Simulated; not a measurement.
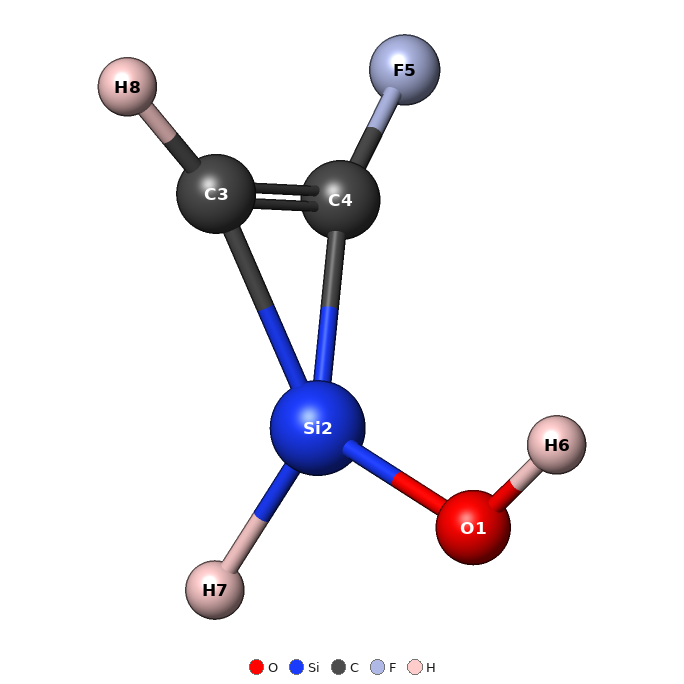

Harmonic vibrations computed with RKS PBE0-D4/def2-TZVP at a stationary point of the same level.

Question: Minimum or transition state?

Answer: A minimum: no imaginary frequency, and the lowest mode lies at 169 cm⁻¹.

Question: List the wavenumbers.

Answer: 18 modes: 169, 266, 339, 387, 438, 644, 654, 720, 805, 883, 909, 942, 1033, 1244, 1638, 2284, 3215, 3908 cm⁻¹.

Timing: the PBE0-D4/def2-TZVP vibrational analysis behind this (8 atoms in its input) took 1.8 min (wall time) on 2 threads of Arm Neoverse V2. The host was shared, so the time is rough. The program was a development build.
